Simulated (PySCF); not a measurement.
# C$_{2}$H$_{7}$NOSi: geometry relaxation

- system: C$_{2}$H$_{7}$NOSi
- method: PBE0-D3(BJ)/def2-SVP geometry optimisation, gas phase (PySCF 2.14.0)

It belongs to a series of runs on one base structure; here: constitutional isomer.

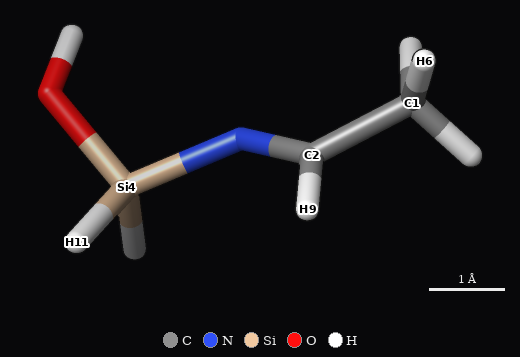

**Figure 1.** The structure as given in the input (stick view, seen at a tilt; atoms are numbered from 1 in the order of the input). Bond lengths as drawn: C–C 1.51 Å, C–H 1.06 to 1.12 Å, C–N 1.26 Å, H–O 0.94 Å, H–Si 1.47 to 1.48 Å, N–Si 1.67 Å and O–Si 1.64 Å.

The input:
```
{"job": {"xc": "PBE0", "basis": "def2-SVP", "d3": "d3bj", "grid": 1, "shake": 0.01, "kind": "geom"}, "charge": 0, "multiplicity": 1}
C      2.222910    -0.058470    -0.176390
C      0.852360    -0.183990     0.442980
N     -0.219270    -0.060220    -0.217480
Si    -1.843300    -0.210210     0.156420
O     -2.624090     1.062340    -0.517490
H      2.745590     0.774160     0.310760
H      2.779630    -0.954480    -0.042470
H      2.125180     0.189230    -1.245990
H      0.876230    -0.393080     1.542370
H     -2.247300    -1.472260    -0.481550
H     -2.318850    -0.129060     1.557690
H     -2.309410     1.407780    -1.337870
```

The first line tells a small driver script what to run in PySCF; the rest is the geometry in Å.

Machine: 1 CPU thread, shared host.

Command:
```bash
OMP_NUM_THREADS=1 python <driver script> task.json out
```

Log:
```
step   0  E = -499.31839765  max force = 0.041208
step   1  E = -499.32462255  max force = 0.005079
step   2  E = -499.32490832  max force = 0.003178
step   3  E = -499.32491093  max force = 0.002756
step   4  E = -499.32499529  max force = 0.001607
step   5  E = -499.32505792  max force = 0.001040
step   6  E = -499.32512172  max force = 0.001302
step   7  E = -499.32519528  max force = 0.000985
step   8  E = -499.32525824  max force = 0.001080
step   9  E = -499.32528555  max force = 0.001129
step  10  E = -499.32531273  max force = 0.000874
step  11  E = -499.32532945  max force = 0.000441
step  12  E = -499.32533879  max force = 0.000351
optimisation converged
```

Trajectory as extended XYZ (Å, eV, eV/Å), 13 frames, from step=0 to step=12:
```
12
Properties=species:S:1:pos:R:3:forces:R:3 step=0 energy=-13587.14567
C     2.2229   -0.0585   -0.1764   -1.4000   1.3715  -0.2866
C     0.8524   -0.1840    0.4430    0.3480   0.0001  -0.2655
N    -0.2193   -0.0602   -0.2175    2.1190   0.0027   0.0645
Si   -1.8433   -0.2102    0.1564   -1.6243  -0.0372   0.1881
O    -2.6241    1.0623   -0.5175   -0.7678   0.4362   0.5151
H     2.7456    0.7742    0.3108    0.2522   0.0061   0.1680
H     2.7796   -0.9545   -0.0425    0.8083  -1.1259   0.2170
H     2.1252    0.1892   -1.2460    0.0015  -0.1722   0.1002
H     0.8762   -0.3931    1.5424   -0.1289   0.0003  -0.1571
H    -2.2473   -1.4723   -0.4815   -0.1343  -0.5135  -0.0433
H    -2.3188   -0.1291    1.5577    0.1818  -0.2031   0.3425
H    -2.3094    1.4078   -1.3379    0.3447   0.2349  -0.8427
12
Properties=species:S:1:pos:R:3:forces:R:3 step=1 energy=-13587.31505
C     2.2322   -0.0123   -0.0721    0.1637  -0.2612  -0.0237
C     0.8327   -0.1930    0.4141   -0.0597   0.0268   0.0917
N    -0.1822   -0.0448   -0.3228   -0.1259   0.0056  -0.1962
Si   -1.8789   -0.1994    0.0600    0.2612  -0.1134   0.0805
O    -2.6830    1.0929   -0.5982    0.0173   0.0505  -0.0247
H     2.7400    0.7793    0.5009    0.0152   0.0177   0.0603
H     2.8192   -0.9431    0.0818   -0.1476   0.2295  -0.0146
H     2.2348    0.2494   -1.1375   -0.0132   0.0007  -0.0335
H     0.7498   -0.4652    1.4925    0.0063   0.0034   0.0126
H    -2.3293   -1.5071   -0.5059   -0.0017   0.0453  -0.0637
H    -2.1424   -0.1892    1.5288   -0.0894   0.0676   0.0291
H    -2.3501    1.3980   -1.4500   -0.0261  -0.0725   0.0823
12
Properties=species:S:1:pos:R:3:forces:R:3 step=2 energy=-13587.32283
C     2.2363   -0.0163   -0.0731    0.0043  -0.0095  -0.0511
C     0.8293   -0.1759    0.4002   -0.0105  -0.0161   0.1507
N    -0.1827   -0.0393   -0.3434    0.0027  -0.0343  -0.1634
Si   -1.8690   -0.2104    0.0618    0.0552  -0.0293   0.0693
O    -2.6843    1.0856   -0.5729   -0.0345   0.0821   0.0090
H     2.7428    0.7800    0.4972   -0.0048  -0.0036   0.0078
H     2.8077   -0.9433    0.1072   -0.0289   0.0284   0.0033
H     2.2545    0.2257   -1.1441    0.0016   0.0037   0.0037
H     0.7376   -0.4289    1.4829    0.0109   0.0048   0.0070
H    -2.3247   -1.5038   -0.5301    0.0196   0.0004  -0.0194
H    -2.1448   -0.2007    1.5310   -0.0071  -0.0005  -0.0055
H    -2.3599    1.3928   -1.4251   -0.0085  -0.0262  -0.0115
12
Properties=species:S:1:pos:R:3:forces:R:3 step=3 energy=-13587.32290
C     2.2271   -0.0161   -0.0766    0.0316   0.0692   0.1061
C     0.8258   -0.1745    0.4128    0.0843   0.0686  -0.1417
N    -0.1731   -0.0480   -0.3516   -0.0722  -0.0680   0.0333
Si   -1.8562   -0.2165    0.0598   -0.0969   0.0066   0.0373
O    -2.6732    1.0879   -0.5595   -0.0196   0.0495   0.0375
H     2.7340    0.7893    0.4817    0.0132  -0.0088  -0.0159
H     2.7991   -0.9357    0.1151    0.0725  -0.0798   0.0106
H     2.2364    0.2105   -1.1513   -0.0219  -0.0018   0.0335
H     0.7322   -0.4088    1.4999   -0.0159   0.0072  -0.0376
H    -2.3131   -1.5003   -0.5510    0.0056  -0.0146   0.0026
H    -2.1396   -0.2124    1.5283    0.0258  -0.0272  -0.0130
H    -2.3567    1.3901   -1.4158   -0.0064  -0.0009  -0.0528
12
Properties=species:S:1:pos:R:3:forces:R:3 step=4 energy=-13587.32520
C     2.2319   -0.0169   -0.0743   -0.0072   0.0550   0.0540
C     0.8257   -0.1723    0.4027    0.0263   0.0490  -0.0623
N    -0.1760   -0.0467   -0.3593    0.0152  -0.0561   0.0087
Si   -1.8578   -0.2160    0.0599   -0.0827   0.0156   0.0226
O    -2.6797    1.0878   -0.5559   -0.0036   0.0396   0.0315
H     2.7359    0.7874    0.4879    0.0041  -0.0066  -0.0130
H     2.8010   -0.9382    0.1224    0.0478  -0.0590   0.0065
H     2.2504    0.2095   -1.1486   -0.0093   0.0013   0.0169
H     0.7283   -0.4061    1.4893   -0.0092   0.0039  -0.0178
H    -2.3160   -1.5008   -0.5478    0.0048  -0.0108   0.0017
H    -2.1328   -0.2121    1.5297    0.0248  -0.0249  -0.0104
H    -2.3681    1.3899   -1.4143   -0.0111  -0.0069  -0.0385
12
Properties=species:S:1:pos:R:3:forces:R:3 step=5 energy=-13587.32690
C     2.2359   -0.0181   -0.0704   -0.0178   0.0212   0.0063
C     0.8241   -0.1689    0.3910   -0.0102   0.0273   0.0201
N    -0.1766   -0.0471   -0.3732    0.0479  -0.0378  -0.0279
Si   -1.8571   -0.2156    0.0577   -0.0535   0.0204   0.0036
O    -2.6866    1.0893   -0.5480    0.0235   0.0168   0.0236
H     2.7355    0.7871    0.4939   -0.0002  -0.0012  -0.0055
H     2.8023   -0.9407    0.1356    0.0136  -0.0205  -0.0008
H     2.2663    0.2047   -1.1450    0.0023   0.0026   0.0011
H     0.7189   -0.3979    1.4776   -0.0014   0.0008   0.0032
H    -2.3191   -1.5013   -0.5459    0.0000   0.0004  -0.0031
H    -2.1135   -0.2158    1.5303    0.0142  -0.0171  -0.0012
H    -2.3873    1.3897   -1.4118   -0.0183  -0.0128  -0.0194
12
Properties=species:S:1:pos:R:3:forces:R:3 step=6 energy=-13587.32864
C     2.2381   -0.0192   -0.0662   -0.0291   0.0169  -0.0117
C     0.8210   -0.1640    0.3805   -0.0217   0.0242   0.0359
N    -0.1742   -0.0540   -0.3937    0.0670  -0.0298  -0.0136
Si   -1.8523   -0.2183    0.0533   -0.0505   0.0255  -0.0126
O    -2.6877    1.0935   -0.5317    0.0432  -0.0047   0.0205
H     2.7316    0.7923    0.4943   -0.0033   0.0000  -0.0040
H     2.8019   -0.9396    0.1574    0.0069  -0.0154  -0.0027
H     2.2810    0.1910   -1.1427    0.0072   0.0019  -0.0048
H     0.7050   -0.3772    1.4693   -0.0001  -0.0010   0.0082
H    -2.3249   -1.4990   -0.5530   -0.0054   0.0056  -0.0038
H    -2.0860   -0.2280    1.5294    0.0093  -0.0134   0.0021
H    -2.4107    1.3881   -1.4051   -0.0235  -0.0097  -0.0134
12
Properties=species:S:1:pos:R:3:forces:R:3 step=7 energy=-13587.33064
C     2.2395   -0.0204   -0.0603   -0.0112  -0.0037  -0.0138
C     0.8174   -0.1575    0.3721   -0.0170   0.0162   0.0241
N    -0.1687   -0.0673   -0.4170    0.0317  -0.0286   0.0056
Si   -1.8459   -0.2233    0.0455   -0.0146   0.0234  -0.0162
O    -2.6825    1.1007   -0.5107    0.0506  -0.0102   0.0060
H     2.7260    0.8022    0.4896   -0.0014   0.0014   0.0014
H     2.8022   -0.9365    0.1869   -0.0104   0.0078  -0.0049
H     2.2951    0.1693   -1.1401    0.0056  -0.0001  -0.0065
H     0.6880   -0.3466    1.4640    0.0011  -0.0007   0.0077
H    -2.3386   -1.4935   -0.5668   -0.0027   0.0097  -0.0080
H    -2.0503   -0.2487    1.5256   -0.0042  -0.0053   0.0038
H    -2.4394    1.3872   -1.3970   -0.0275  -0.0100   0.0008
12
Properties=species:S:1:pos:R:3:forces:R:3 step=8 energy=-13587.33235
C     2.2404   -0.0215   -0.0525   -0.0003  -0.0028  -0.0055
C     0.8131   -0.1517    0.3642    0.0040   0.0211  -0.0190
N    -0.1599   -0.0954   -0.4451   -0.0116  -0.0182   0.0555
Si   -1.8363   -0.2315    0.0348    0.0024   0.0106  -0.0261
O    -2.6646    1.1132   -0.4826    0.0435  -0.0075   0.0034
H     2.7162    0.8196    0.4787   -0.0023  -0.0010   0.0015
H     2.8029   -0.9271    0.2298   -0.0019   0.0008  -0.0008
H     2.3104    0.1353   -1.1367    0.0017  -0.0019  -0.0016
H     0.6670   -0.3020    1.4602   -0.0002  -0.0017   0.0009
H    -2.3613   -1.4812   -0.5917   -0.0006   0.0046  -0.0072
H    -2.0111   -0.2782    1.5183   -0.0104   0.0019  -0.0010
H    -2.4740    1.3859   -1.3857   -0.0242  -0.0061   0.0000
12
Properties=species:S:1:pos:R:3:forces:R:3 step=9 energy=-13587.33309
C     2.2417   -0.0231   -0.0478    0.0109  -0.0038   0.0031
C     0.8131   -0.1474    0.3660    0.0091   0.0030  -0.0392
N    -0.1549   -0.1117   -0.4505   -0.0400  -0.0118   0.0581
Si   -1.8336   -0.2361    0.0274    0.0281   0.0034  -0.0178
O    -2.6507    1.1216   -0.4717    0.0252   0.0064  -0.0002
H     2.7145    0.8283    0.4693    0.0017  -0.0002   0.0030
H     2.8047   -0.9228    0.2529   -0.0059   0.0063   0.0010
H     2.3156    0.1135   -1.1345   -0.0017  -0.0021   0.0011
H     0.6615   -0.2757    1.4642   -0.0016   0.0000  -0.0016
H    -2.3746   -1.4722   -0.6120    0.0070   0.0022  -0.0068
H    -2.0040   -0.2958    1.5111   -0.0145   0.0045  -0.0005
H    -2.4905    1.3869   -1.3827   -0.0182  -0.0080  -0.0002
12
Properties=species:S:1:pos:R:3:forces:R:3 step=10 energy=-13587.33383
C     2.2438   -0.0249   -0.0427    0.0095   0.0011   0.0086
C     0.8153   -0.1468    0.3723    0.0131  -0.0049  -0.0364
N    -0.1511   -0.1271   -0.4462   -0.0449   0.0057   0.0375
Si   -1.8327   -0.2375    0.0213    0.0273  -0.0094  -0.0077
O    -2.6352    1.1309   -0.4697    0.0050   0.0205   0.0060
H     2.7149    0.8340    0.4636    0.0013  -0.0014   0.0012
H     2.8077   -0.9196    0.2698    0.0033  -0.0021   0.0043
H     2.3178    0.0973   -1.1313   -0.0033  -0.0014   0.0045
H     0.6625   -0.2590    1.4721   -0.0015   0.0010  -0.0033
H    -2.3825   -1.4617   -0.6329    0.0077  -0.0046  -0.0031
H    -2.0143   -0.3049    1.5035   -0.0089   0.0044  -0.0033
H    -2.5033    1.3849   -1.3881   -0.0086  -0.0091  -0.0083
12
Properties=species:S:1:pos:R:3:forces:R:3 step=11 energy=-13587.33429
C     2.2462   -0.0275   -0.0385    0.0040   0.0029   0.0068
C     0.8180   -0.1464    0.3788    0.0072  -0.0157  -0.0131
N    -0.1500   -0.1282   -0.4371   -0.0208   0.0131   0.0047
Si   -1.8338   -0.2348    0.0177    0.0145  -0.0104   0.0022
O    -2.6296    1.1363   -0.4758   -0.0058   0.0227   0.0057
H     2.7194    0.8314    0.4659    0.0019  -0.0003   0.0001
H     2.8089   -0.9226    0.2749    0.0026  -0.0023   0.0039
H     2.3188    0.0925   -1.1273   -0.0019  -0.0004   0.0032
H     0.6672   -0.2565    1.4791   -0.0014   0.0024  -0.0018
H    -2.3796   -1.4562   -0.6450    0.0059  -0.0048   0.0000
H    -2.0311   -0.3034    1.4977   -0.0032   0.0022  -0.0020
H    -2.5117    1.3807   -1.3986   -0.0029  -0.0094  -0.0098
12
Properties=species:S:1:pos:R:3:forces:R:3 step=12 energy=-13587.33454
C     2.2483   -0.0295   -0.0338   -0.0021   0.0000   0.0014
C     0.8197   -0.1479    0.3824    0.0001  -0.0120   0.0089
N    -0.1493   -0.1241   -0.4319    0.0062   0.0181  -0.0139
Si   -1.8340   -0.2297    0.0151   -0.0046  -0.0097   0.0047
O    -2.6291    1.1398   -0.4847   -0.0037   0.0124   0.0040
H     2.7229    0.8261    0.4749   -0.0002   0.0002  -0.0006
H     2.8091   -0.9271    0.2760    0.0026  -0.0024   0.0022
H     2.3216    0.0954   -1.1220    0.0004  -0.0002   0.0011
H     0.6692   -0.2625    1.4823   -0.0002   0.0022   0.0001
H    -2.3735   -1.4532   -0.6491    0.0009  -0.0029   0.0012
H    -2.0418   -0.2951    1.4939    0.0015   0.0016  -0.0015
H    -2.5203    1.3733   -1.4114   -0.0008  -0.0071  -0.0075
```

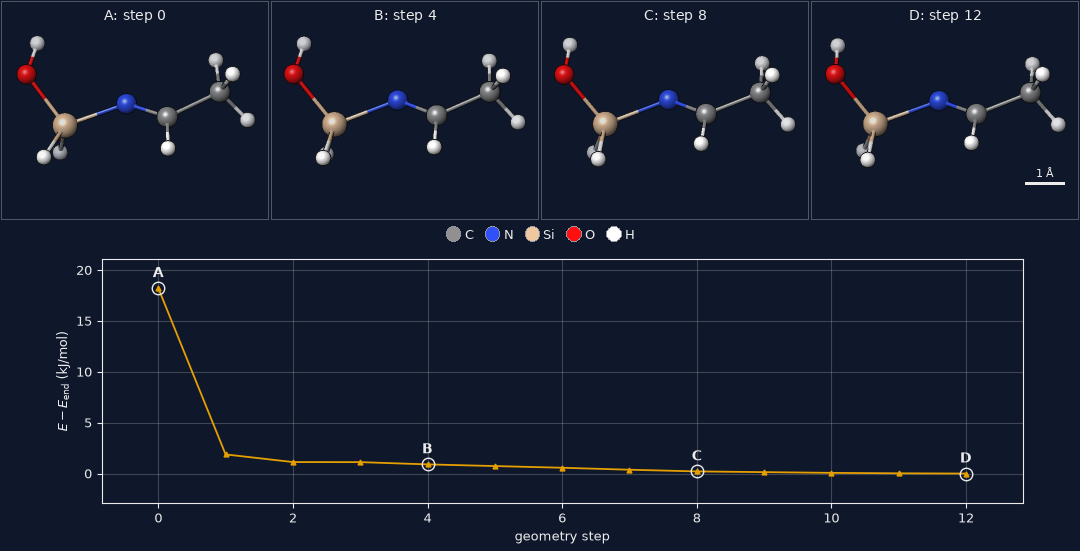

**Figure 2.** Frames of the relaxation (ball-and-stick view, seen at a tilt) above the curves, on which the letters mark them (steps are counted from 0).

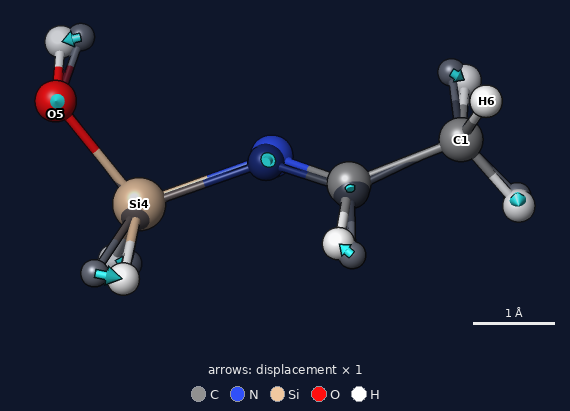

**Figure 3.** Start (faint) and end (solid) with the displacements as teal arrows, at true length (ball-and-stick view, seen at a tilt). The two geometries are laid on each other by the best rigid fit. H11 moves most after the best rigid fit: 0.36 Å. Largest moves by element: H 0.36 Å, N 0.22 Å, O 0.17 Å, C 0.10 Å, Si 0.06 Å. Among the contacts that change: N3–Si4 1.673 → 1.746 Å, C1–H7 1.063 → 1.103 Å, Si4–O5 1.638 → 1.661 Å, Si4–H10 1.471 → 1.493 Å. Among the angles that change: C2–N3–Si4 134.2° → 124.9°, N3–Si4–H11 121.2° → 113.0°, O5–Si4–H11 101.2° → 105.5°. The energy falls by 18.2 kJ/mol in 12 geometry steps. Largest force component: 2.1 eV/Å at the start, 0.018 eV/Å at the end. (Atoms are counted from 1 in the order of the input.)

Summary:

```csv
quantity,value
outcome,converged
total energy,−499.325339 hartree
dipole moment,1.84 D
point group,C1
wall time,50 s
peak memory,0.44 GiB
```

Hardware used: one thread of Arm Neoverse V1. The machine was shared with other jobs.
